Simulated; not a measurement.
# ZnPbO2 (invented, CuAu-ordered zincblende type): hot electrons and the phonons, part 4 of 4

Aim: follow the phonons of ZnPbO2 (invented, CuAu-ordered zincblende type) as the electron temperature rises. The cell was relaxed beforehand at this level; its volume lies 19.7 % over that of the starting entry.

DFT PBE, scalar-relativistic, plane waves, PAW.

So far. Step 7 (Ground state, smearing width 0.7 eV, width 0.7 eV): Against step 5 (now smearing width 0.7 eV and width 0.7 eV), the free energy moves by -123.4 meV an atom, the gap on the ground-state mesh goes from 0.57 to 0.65 eV, the pressure goes from -0.01 to 0.93 GPa and the direct gap on the ground-state mesh goes from 0.984 eV to 1.07 eV. Forces of up to 0.24 eV/Å remain, so this geometry is not at rest at this level. The relaxed cell has a = 3.596, c = 5.136 Å (conventional setting).

## Step 10: Dispersion with thermal carriers, carrier screening no (continued)

The modes has structure finer than the step of the table below, so its rows give means over 25 cm⁻¹, whole bins alone (the curve runs from -58.2 to 460 cm⁻¹). Peaks (cm⁻¹: height): O 225.6: 0.0371, 248.5: 0.0333, 349.6: 0.0526, 421.4: 0.0369; Pb -35.3: 0.00837, 72.3: 0.0473; Zn 91.9: 0.0189, 121.3: 0.0329, 147.4: 0.0255, 183.2: 0.0346, 228.9: 0.00526.

Phonopy on the run's constants, 15x15x11 mesh, Gaussian sigma 3.7 cm⁻¹. The modes by wavenumber; means over each step; values in 1/cm⁻¹/cell:

| wavenumber (cm⁻¹) | O | Pb | Zn |
| --- | --- | --- | --- |
| -25 | 0.00174 | 0.00734 | 0.00200 |
| 0 | 5.2e-4 | 0.00264 | 6.0e-4 |
| 25 | 0.00231 | 0.0142 | 0.00251 |
| 50 | 0.00403 | 0.0375 | 0.00394 |
| 75 | 0.00307 | 0.0350 | 0.00596 |
| 100 | 0.00291 | 0.00364 | 0.0149 |
| 125 | 0.00265 | 0.00245 | 0.0201 |
| 150 | 0.00186 | 0.00433 | 0.0215 |
| 175 | 0.00398 | 0.00342 | 0.0283 |
| 200 | 0.00418 | 6.9e-4 | 0.00453 |
| 225 | 0.0242 | 0.00219 | 0.00337 |
| 250 | 0.0284 | 0.00173 | 0.00304 |
| 275 | 0.0230 | 0.00108 | 0.00160 |
| 300 | 0.0191 | 4.3e-4 | 0.00118 |
| 325 | 0.0179 | 2.6e-4 | 8.0e-4 |
| 350 | 0.0455 | 3.4e-4 | 0.00307 |
| 375 | 0.0163 | 1.5e-4 | 7.8e-4 |
| 400 | 0.0110 | 1.4e-4 | 4.7e-4 |
| 425 | 0.0261 | 1.8e-4 | 7.5e-4 |

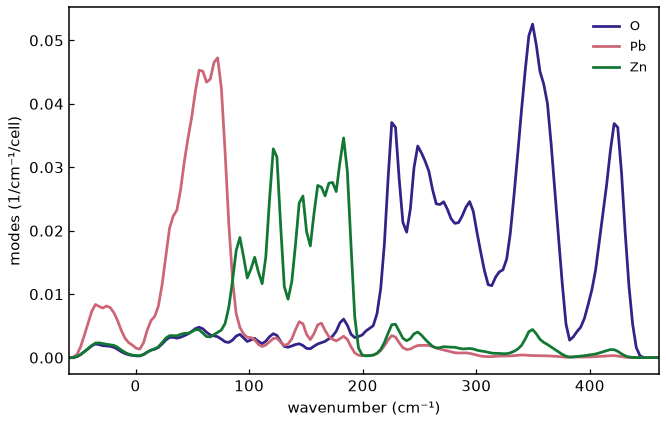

Modes, plotted against wavenumber.

Transverse modes. Lines of the infrared spectrum (strongest = 100):

| position (cm⁻¹) | label | IR intensity ((D/A)^2/amu), degenerate modes summed, relative |
| --- | --- | --- |
| 95 | E | 0.4 |
| 163 | B2 | 3.0 |
| 252 | B2 | 87 |
| 277 | E | 100 |
| 341 | E | 35 |
| 386 | A1 | 0.0 |

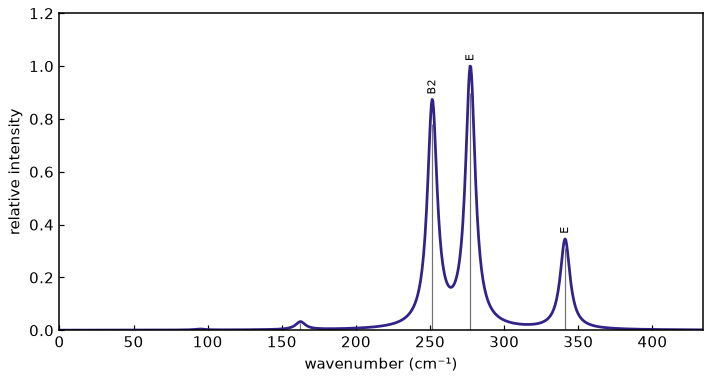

The infrared spectrum, broadened with Lorentzians of width 8 cm⁻¹; bars mark the lines.

The reflectivity has structure finer than the step of the table below, so its rows give means over 25 cm⁻¹, whole bins alone (the curve runs from 5 to 667 cm⁻¹). Peaks (cm⁻¹: height): E along x 289.5: 0.918, 365.0: 0.893; E along z 160.6: 0.57, 302.8: 0.966.

Lorentz oscillators from the run's modes, damping 2 % of each frequency (typed, at least 3 cm⁻¹). The reflectivity by wavenumber; means over each step:

| wavenumber (cm⁻¹) | E along x | E along z |
| --- | --- | --- |
| 25 | 0.324 | 0.391 |
| 50 | 0.327 | 0.394 |
| 75 | 0.334 | 0.402 |
| 100 | 0.333 | 0.414 |
| 125 | 0.338 | 0.433 |
| 150 | 0.351 | 0.484 |
| 175 | 0.369 | 0.435 |
| 200 | 0.394 | 0.502 |
| 225 | 0.435 | 0.598 |
| 250 | 0.516 | 0.835 |
| 275 | 0.771 | 0.963 |
| 300 | 0.867 | 0.966 |
| 325 | 0.351 | 0.958 |
| 350 | 0.814 | 0.939 |
| 375 | 0.875 | 0.871 |
| 400 | 0.598 | 0.315 |
| 425 | 0.0219 | 0.00898 |
| 450 | 0.0399 | 0.0405 |
| 475 | 0.0740 | 0.0702 |
| 500 | 0.0973 | 0.0923 |
| 525 | 0.114 | 0.109 |
| 550 | 0.127 | 0.123 |
| 575 | 0.137 | 0.133 |
| 600 | 0.145 | 0.142 |
| 625 | 0.150 | 0.149 |
| 650 | 0.156 | 0.155 |

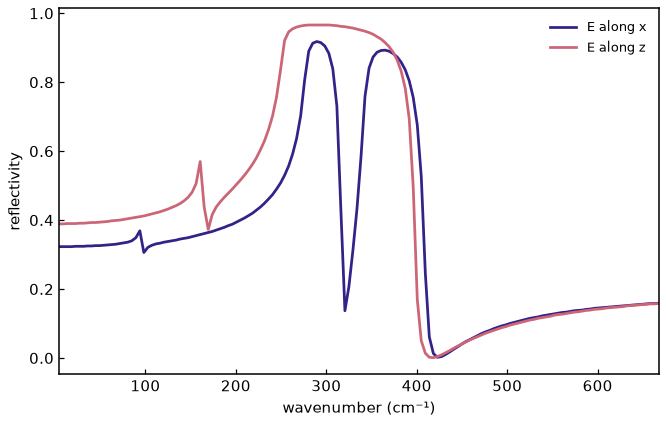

Reflectivity, plotted against wavenumber.

## Step 11: Dispersion with thermal carriers, carrier screening yes

Contents of input.yaml:

```yaml
crystal:
  lattice:
    - [3.5960526516, 0.0, 0.0]
    - [0.0, 3.5960526516, 0.0]
    - [0.0, 0.0, 5.1355543411]
  atoms:
    - { symbol: Zn, position: [0.0, 0.0, 0.0] }
    - { symbol: Pb, position: [0.5, 0.5, 0.5] }
    - { symbol: O, position: [0.0, 0.5, 0.1876840654] }
    - { symbol: O, position: [0.5, 0.0, 0.8123159346] }
kpoints:
  mp_grid: { grid: [10, 10, 8] }
hamiltonian:
  xc: pbe
scf:
  occupations: { method: fermi_dirac, width: 0.45 }
  n_extra_bands: 10
output:
  eigenvalues: true
phonons:
  method: dfpt
  qmesh: [2, 2, 2]
  temperatures: { t_max: 1000, t_step: 50 }
  qpath:
    path:
      - [[0.0, 0.0, 0.0], [0.0, 0.5, 0.0], [0.5, 0.5, 0.0], [0.0, 0.0, 0.0], [0.0, 0.0, 0.5], [0.0, 0.5, 0.5], [0.5, 0.5, 0.5], [0.0, 0.0, 0.5]]
      - [[0.0, 0.5, 0.0], [0.0, 0.5, 0.5]]
      - [[0.5, 0.5, 0.0], [0.5, 0.5, 0.5]]
    npoints: 10
  carrier_screening: true
```

Run with:

```console
$ dft run input.yaml --threads 4 --pin off --max-ram 8192MiB --backend cpu --events-out ev --progress --plain --runs-dir out
```

Numbers of over 12 decimals in the logs are rounded to 6 here.

Output:

```text
[...]
Crystal: 4 atoms, lattice volume = 66.411 Å³
Basis set: ecut = 420 eV, 1281 PW (Γ), exchange–correlation on 50×50×72 points (8 copies of the dense FFT grid, shifted against one another)
Bands: 29, of which v1, the nominal top of the filled ones, is band 19 counted from 1 (18 counted from 0)
Symmetry: 8 space group operations
k-points: 105 of 800 (time reversal used)
[...]
277.16      2            23.9832
        341.08      2             8.3226
        385.80      1             0.0000
        398.09      1            21.4493
  the carriers of the deck's filling screen more than half of the dipole–dipole term, in a medium of the cell's mean ε∞, within 4.73e-1 Å⁻¹ of Γ, 3.10e-1 of the lattice's Debye wave vector; it is laid as they screen it
--- Phonons (arbitrary-q DFPT): 6 irreducible q on the 2×2×2 mesh ---
[...]
interpolated dispersion: 94 rows × 12 modes
[...]
[key lines of the parts left out:]
SCF converged after 13 iterations
Free energy (F): -16359.766472 eV
Fermi energy:    8.665461 eV
```

The job ended after 11 min (4 threads of Arm Neoverse V2, shared host; peak memory 5.7 GiB; 43 min of CPU time).

This step gave:

```yaml
zero_point_energy: 0.1513 eV/cell
share_imaginary: 0.0368
highest_frequency: 437.3 cm⁻¹
mean_frequency: 210.8 cm⁻¹
phonon_gap: 372.4, 377.2 cm⁻¹, widest gap in the spectrum
```

The run repeats step 10 in energy and in the highest frequency.

## Step 12: Results

| Property | Result |
| --- | --- |
| Fermi-Dirac width x as an electron temperature (eV), first and last | 0.05 and 0.7 |
| electron temperature (K), first and last | 580 and 8123 |
| pressure change (GPa), first and last | 0.001 and 0.936 |
| gap between the band sets (eV), first and last | 0.5506 and 0.6512 |
| Fermi level - valence top (eV), first and last | 0.2837 and 0.5946 |
| largest force component (eV/Å), first and last | 1.00e-4 and 0.2435 |
| highest Γ mode (cm⁻¹), first and last | 413.5 and 354.1 |
| lowest optical Γ mode (cm⁻¹), first and last | 96.6 and 89.9 |

In words: With a Fermi–Dirac width of 0.7 eV the highest zone-centre frequency falls by 14.4 %. The highest zone-centre frequency goes from 414 to 354 cm⁻¹ at the last point. At the last point the carriers raise the mean pressure on the clamped cell by 0.9 GPa. Frequencies are ranked by size, not followed by pattern, so where modes cross a single mode can soften far more than these figures show. In the members of the series only the zone centre was solved for the phonons. The ions stay cold while the electrons are hot. Spin–orbit coupling is left out, which can shift and split bands of the heavier elements. The structure was built on a prototype and is not known to exist; its stability against other structures was not tested.

[Launcher and loader lines and one remark on files are left out of these logs.]

[Logs are printed without paths, hosts, clocks, repeated set-up lines and the standing remarks that a program may print on its own settings, such as how far it seeks lower states.]

[Hosts, paths, dates, database ids (printed as entryN), source tags and the programs' standing remarks are cut or masked in the printed files.]
